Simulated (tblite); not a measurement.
C5H10ClNSi: geometry relaxation (part 1 of 2)

C5H10ClNSi, computed with GFN2-xTB geometry optimisation, gas phase (tblite 0.8.0).

It belongs to a series of runs on one base structure; here: H on C replaced by C2H5.

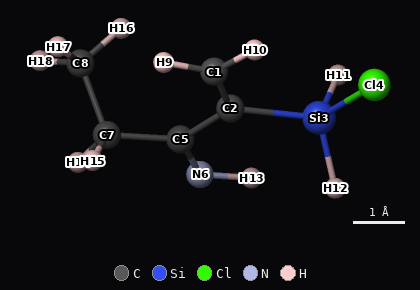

Figure 1. The starting structure (ball-and-stick view, seen at a tilt; atoms are numbered from 1 in the order of the input). Bond lengths as drawn: Cl–Si 2.10 Å, C–C 1.33 to 1.52 Å, C–H 1.07 to 1.13 Å, C–N 1.30 Å, C–Si 1.83 Å, H–N 1.04 Å and H–Si 1.47 to 1.48 Å.

Input:
```
{"job": {"kind": "relax", "xc": "GFN2-xTB", "basis": "xTB"}, "charge": 0, "multiplicity": 1}
C     -0.726200     1.172400     0.908500
C     -0.853100     0.100400     0.139700
Si    -2.404400    -0.863000     0.245600
Cl    -3.803700     0.328200     1.272200
C      0.204200    -0.366000    -0.742700
N      0.012300    -1.431700    -1.464100
C      1.509200     0.331800    -0.908900
C      2.307800     0.420500     0.384100
H      0.143900     1.802400     0.932400
H     -1.560100     1.440100     1.544600
H     -2.221000    -2.092900     1.025200
H     -2.891600    -1.240300    -1.104100
H     -0.897300    -1.933700    -1.358800
H      2.177000    -0.213500    -1.636800
H      1.366300     1.362000    -1.355100
H      1.813800    -0.199900     1.180800
H      2.503100     1.446600     0.726000
H      3.311000    -0.057200     0.199800
```

The first line tells a small driver script what to run in tblite; the rest is the geometry in Å.

Hardware: 1 CPU thread, shared host.

Launch command:
```bash
OMP_NUM_THREADS=1 python <driver script> task.json out
```

Output:
```
step      E/eV     max force
  0    -679.62927    2.935
  1    -679.84864    2.042
  2    -679.91907    1.027
  3    -679.95778    0.599
  4    -679.99206    0.456
  5    -680.00800    0.405
  6    -680.03153    0.258
  7    -680.04053    0.304
  8    -680.04758    0.235
  9    -680.05205    0.205
 10    -680.05559    0.159
 11    -680.05856    0.157
 12    -680.06167    0.136
 13    -680.06433    0.136
 14    -680.06629    0.120
 15    -680.06798    0.098
 16    -680.07005    0.130
 17    -680.07240    0.113
 18    -680.07429    0.096
 19    -680.07540    0.075
 20    -680.07622    0.070
 21    -680.07714    0.100
 22    -680.07823    0.099
 23    -680.07940    0.084
 24    -680.08051    0.080
 25    -680.08149    0.072
 26    -680.08238    0.079
 27    -680.08327    0.079
 28    -680.08424    0.070
 29    -680.08530    0.072
 30    -680.08632    0.089
 31    -680.08725    0.078
 32    -680.08814    0.064
 33    -680.08908    0.082
 34    -680.09002    0.071
 35    -680.09086    0.076
 36    -680.09166    0.086
 37    -680.09252    0.080
 38    -680.09341    0.069
 39    -680.09409    0.054
 40    -680.09449    0.043
 41    -680.09479    0.042
 42    -680.09512    0.045
 43    -680.09551    0.055
 44    -680.09591    0.057
 45    -680.09628    0.045
 46    -680.09660    0.037
 47    -680.09687    0.034
 48    -680.09708    0.030
 49    -680.09726    0.030
 50    -680.09742    0.030
 51    -680.09757    0.024
 52    -680.09768    0.019
 53    -680.09775    0.016
 54    -680.09781    0.019
 55    -680.09787    0.019
 56    -680.09794    0.016
 57    -680.09799    0.020
 58    -680.09805    0.020
 59    -680.09812    0.021
 60    -680.09819    0.019
 61    -680.09826    0.016
 62    -680.09830    0.014
 63    -680.09834    0.015
 64    -680.09839    0.019
 65    -680.09846    0.022
 66    -680.09853    0.025
 67    -680.09858    0.020
 68    -680.09863    0.014
 69    -680.09868    0.018
 70    -680.09874    0.023
 71    -680.09881    0.028
 72    -680.09891    0.030
 73    -680.09908    0.038
 74    -680.09937    0.045
 75    -680.09984    0.069
 76    -680.10061    0.125
 77    -680.10196    0.174
 78    -680.10454    0.182
 79    -680.10841    0.153
 80    -680.06247    1.152
 81    -680.11225    0.136
 82    -680.11464    0.107
 83    -680.11644    0.582
 84    -680.12386    0.114
 85    -680.12839    0.116
 86    -680.11459    0.815
 87    -680.13447    0.120
 88    -680.13810    0.121
 89    -680.12984    0.809
 90    -680.14627    0.124
 91    -680.15003    0.156
 92    -680.14765    0.668
 93    -680.15859    0.151
 94    -680.16183    0.156
 95    -680.16615    0.418
 96    -680.17135    0.100
 97    -680.17390    0.085
 98    -680.17738    0.199
 99    -680.17975    0.099
100    -680.18150    0.087
101    -680.18714    0.084
102    -680.18840    0.071
103    -680.18927    0.067
104    -680.18993    0.078
105    -680.19059    0.129
106    -680.19143    0.068
107    -680.19245    0.075
108    -680.19315    0.077
109    -680.19382    0.058
110    -680.19449    0.056
111    -680.19518    0.047
112    -680.19575    0.049
113    -680.19607    0.057
114    -680.19643    0.056
115    -680.19684    0.038
116    -680.19729    0.040
117    -680.19755    0.037
118    -680.19778    0.042
119    -680.19800    0.043
120    -680.19833    0.048
121    -680.19883    0.061
122    -680.19958    0.067
123    -680.20051    0.061
124    -680.20142    0.047
125    -680.20208    0.046
126    -680.20256    0.048
127    -680.20302    0.053
128    -680.20359    0.056
129    -680.20433    0.085
130    -680.20520    0.059
131    -680.20612    0.066
132    -680.20704    0.068
133    -680.20794    0.072
134    -680.20875    0.072
135    -680.20942    0.070
136    -680.21012    0.072
137    -680.21106    0.073
138    -680.21213    0.085
139    -680.21311    0.085
140    -680.21394    0.071
141    -680.21478    0.068
142    -680.21571    0.077
143    -680.21677    0.086
144    -680.21790    0.088
145    -680.21938    0.075
146    -680.22053    0.068
147    -680.22218    0.075
148    -680.22329    0.081
149    -680.22410    0.077
150    -680.22463    0.142
151    -680.22581    0.075
152    -680.22672    0.063
153    -680.22823    0.085
154    -680.22950    0.109
155    -680.23137    0.101
156    -680.23383    0.085
157    -680.23542    0.156
158    -680.23492    0.277
159    -680.23886    0.105
160    -680.24033    0.089
161    -680.24246    0.087
162    -680.24405    0.144
163    -680.24564    0.101
164    -680.24676    0.083
165    -680.24806    0.078
166    -680.24808    0.154
167    -680.24922    0.072
168    -680.24951    0.047
169    -680.24985    0.042
170    -680.25026    0.047
171    -680.25051    0.044
172    -680.25091    0.049
173    -680.25125    0.040
174    -680.25155    0.033
175    -680.25172    0.025
176    -680.25181    0.017
177    -680.25185    0.012
178    -680.25188    0.009
```

Trajectory as extended XYZ (Å, eV, eV/Å), 13 of the 179 frames kept, from step=0 to step=178:
```
18
Properties=species:S:1:pos:R:3:forces:R:3 step=0 energy=-679.62927
C    -0.7262    1.1724    0.9085   -0.1040   0.6640   0.4830
C    -0.8531    0.1004    0.1397    1.0420   0.6910   0.0810
Si   -2.4044   -0.8630    0.2456   -1.9700  -0.6890   0.1960
Cl   -3.8037    0.3282    1.2722    0.5630  -0.6740  -0.5770
C     0.2042   -0.3660   -0.7427   -0.7450  -2.2280  -1.7600
N     0.0123   -1.4317   -1.4641    0.1930   0.9070   0.7930
C     1.5092    0.3318   -0.9089    0.8810   0.7280  -1.1730
C     2.3078    0.4205    0.3841    0.9480  -0.9540   0.8030
H     0.1439    1.8024    0.9324    0.0340   0.0540   0.0200
H    -1.5601    1.4401    1.5446    0.2980   0.2600   0.0230
H    -2.2210   -2.0929    1.0252   -0.0510   0.0800   0.0310
H    -2.8916   -1.2403   -1.1041   -0.2140   0.2660   0.3680
H    -0.8973   -1.9337   -1.3588    1.0230   0.6680   0.0110
H     2.1770   -0.2135   -1.6368   -1.1410   0.2980   0.4100
H     1.3663    1.3620   -1.3551   -0.1150  -0.9550   0.4840
H     1.8138   -0.1999    1.1808    0.5080   0.8300  -0.5680
H     2.5031    1.4466    0.7260   -0.2800  -0.4700  -0.0050
H     3.3110   -0.0572    0.1998   -0.8720   0.5250   0.3840
18
Properties=species:S:1:pos:R:3:forces:R:3 step=15 energy=-680.06798
C    -0.6908    1.2131    0.8959   -0.0180  -0.0420  -0.0500
C    -0.8446    0.1100    0.1583    0.0090  -0.0080  -0.0750
Si   -2.4548   -0.8941    0.2539   -0.0600   0.0280   0.0230
Cl   -3.8368    0.2233    1.2108   -0.0140   0.0110   0.0540
C     0.2000   -0.3960   -0.7578    0.0920   0.0180  -0.0290
N     0.0944   -1.4380   -1.4668   -0.0020   0.0220  -0.0050
C     1.5098    0.3360   -0.9067    0.0720   0.0310   0.0390
C     2.3334    0.3891    0.3911    0.0060  -0.0050   0.0260
H     0.1976    1.8239    0.8809   -0.0500  -0.0320  -0.0260
H    -1.4786    1.5423    1.5566    0.0550   0.0490  -0.0240
H    -2.2447   -2.1164    1.0277    0.0080  -0.0350  -0.0120
H    -3.0319   -1.1810   -1.0593    0.0290   0.0060  -0.0110
H    -0.7813   -1.9476   -1.3996   -0.0240  -0.0280   0.0500
H     2.0644   -0.1985   -1.6780   -0.0100   0.0120  -0.0040
H     1.3225    1.3457   -1.2758   -0.0800   0.0070   0.0210
H     1.8415   -0.1737    1.1801    0.0020   0.0150   0.0440
H     2.4725    1.4140    0.7293    0.0010  -0.0470   0.0410
H     3.3188   -0.0458    0.2478   -0.0140  -0.0010  -0.0610
18
Properties=species:S:1:pos:R:3:forces:R:3 step=30 energy=-680.08632
C    -0.6943    1.2279    0.8295   -0.0280   0.0590   0.0060
C    -0.8578    0.1024    0.1309    0.0270   0.0390   0.0480
Si   -2.4696   -0.8920    0.2513    0.0210  -0.0280  -0.0140
Cl   -3.8048    0.1912    1.2994   -0.0620   0.0500   0.0390
C     0.2089   -0.4143   -0.7505   -0.0250   0.0090   0.0030
N     0.1237   -1.4744   -1.4341    0.0100  -0.0080  -0.0240
C     1.4939    0.3627   -0.8799   -0.0100  -0.0260  -0.0580
C     2.3399    0.3655    0.4054   -0.0080  -0.0120  -0.0020
H     0.2027    1.8225    0.7848   -0.0260   0.0030   0.0110
H    -1.4664    1.6070    1.4796   -0.0260  -0.0110  -0.0090
H    -2.2591   -2.1376    0.9870    0.0250  -0.0420  -0.0250
H    -3.0478   -1.1360   -1.0703   -0.0150   0.0100   0.0090
H    -0.7523   -1.9877   -1.3565    0.0720   0.0130   0.0300
H     2.0501   -0.1056   -1.6897    0.0360  -0.0080  -0.0350
H     1.2529    1.3832   -1.1862    0.0140  -0.0260   0.0150
H     1.8583   -0.2105    1.1922    0.0020  -0.0130  -0.0100
H     2.4964    1.3758    0.7749    0.0180   0.0050   0.0170
H     3.3166   -0.0737    0.2207   -0.0260  -0.0150  -0.0020
18
Properties=species:S:1:pos:R:3:forces:R:3 step=44 energy=-680.09591
C    -0.7281    1.2681    0.7931   -0.0050   0.0000  -0.0180
C    -0.8547    0.1168    0.1291   -0.0460   0.0020  -0.0160
Si   -2.4603   -0.8901    0.2564   -0.0380   0.0040   0.0050
Cl   -3.7768    0.1632    1.3734    0.0280  -0.0480  -0.0120
C     0.2191   -0.4074   -0.7427    0.0010   0.0070   0.0400
N     0.1631   -1.4920   -1.3897   -0.0180   0.0420   0.0160
C     1.4920    0.3841   -0.8833    0.0210  -0.0110   0.0010
C     2.3426    0.3295    0.3991    0.0020   0.0010  -0.0020
H     0.1557    1.8818    0.7526    0.0090   0.0070  -0.0040
H    -1.5251    1.6457    1.4133    0.0080  -0.0040   0.0150
H    -2.2362   -2.1760    0.9195    0.0090   0.0240  -0.0010
H    -3.0753   -1.0755   -1.0578    0.0030   0.0000  -0.0070
H    -0.6927   -2.0310   -1.2839   -0.0030  -0.0080   0.0100
H     2.0411   -0.0556   -1.7139    0.0260  -0.0010  -0.0210
H     1.2490    1.4146   -1.1459    0.0090  -0.0110   0.0050
H     1.8462   -0.2578    1.1682   -0.0060   0.0020   0.0050
H     2.5278    1.3226    0.8012    0.0010   0.0000  -0.0100
H     3.3039   -0.1345    0.1996    0.0000  -0.0070  -0.0060
18
Properties=species:S:1:pos:R:3:forces:R:3 step=59 energy=-680.09812
C    -0.7419    1.2874    0.7807   -0.0030   0.0020  -0.0060
C    -0.8667    0.1349    0.1191    0.0050  -0.0060  -0.0020
Si   -2.4629   -0.8875    0.2465    0.0040   0.0070   0.0100
Cl   -3.7779    0.1152    1.4054    0.0090  -0.0050  -0.0060
C     0.2160   -0.3966   -0.7376    0.0120  -0.0020  -0.0020
N     0.1655   -1.4927   -1.3652    0.0010   0.0110   0.0000
C     1.4945    0.3865   -0.8830    0.0060   0.0000   0.0200
C     2.3473    0.3164    0.3978    0.0010   0.0040  -0.0050
H     0.1411    1.9026    0.7385    0.0130  -0.0010  -0.0030
H    -1.5366    1.6631    1.4044   -0.0150   0.0060   0.0050
H    -2.2103   -2.1761    0.8912    0.0050  -0.0120   0.0030
H    -3.0843   -1.0625   -1.0657   -0.0030   0.0050  -0.0080
H    -0.6875   -2.0341   -1.2519   -0.0130  -0.0030  -0.0040
H     2.0393   -0.0523   -1.7184   -0.0090   0.0050   0.0130
H     1.2624    1.4217   -1.1359   -0.0040  -0.0110  -0.0060
H     1.8435   -0.2625    1.1688   -0.0090   0.0150  -0.0020
H     2.5497    1.3074    0.7971    0.0010  -0.0090  -0.0010
H     3.3000   -0.1645    0.1965   -0.0010  -0.0040  -0.0080
18
Properties=species:S:1:pos:R:3:forces:R:3 step=74 energy=-680.09937
C    -0.7510    1.2982    0.7694   -0.0090   0.0190  -0.0030
C    -0.8680    0.1349    0.1251    0.0120   0.0170   0.0130
Si   -2.4569   -0.8989    0.2492    0.0270  -0.0070  -0.0200
Cl   -3.7644    0.0719    1.4385   -0.0140   0.0070   0.0170
C     0.2155   -0.3969   -0.7294   -0.0160   0.0140  -0.0130
N     0.1537   -1.4830   -1.3732    0.0020  -0.0230   0.0100
C     1.4949    0.3834   -0.8720   -0.0020  -0.0010  -0.0300
C     2.3508    0.3155    0.4050    0.0080  -0.0190   0.0080
H     0.1325    1.9141    0.7243   -0.0090  -0.0150  -0.0070
H    -1.5525    1.6872    1.3774    0.0040  -0.0270   0.0050
H    -2.1798   -2.1986    0.8660   -0.0240   0.0230  -0.0190
H    -3.0834   -1.0394   -1.0672    0.0000  -0.0140   0.0390
H    -0.7046   -2.0178   -1.2632    0.0160   0.0040  -0.0200
H     2.0355   -0.0547   -1.7092    0.0310  -0.0200  -0.0090
H     1.2622    1.4164   -1.1323   -0.0120   0.0140   0.0290
H     1.8262   -0.2148    1.1971   -0.0190   0.0410   0.0050
H     2.6038    1.3088    0.7685    0.0020  -0.0190   0.0000
H     3.2765   -0.2199    0.2144    0.0020   0.0060  -0.0050
```

Time and hardware: the GFN2-xTB geometry optimisation behind this (18 atoms in its input) needed 2.7 s of wall time on one thread of Arm Neoverse N1, with a peak memory of 0.18 GiB. The machine was shared with other jobs.
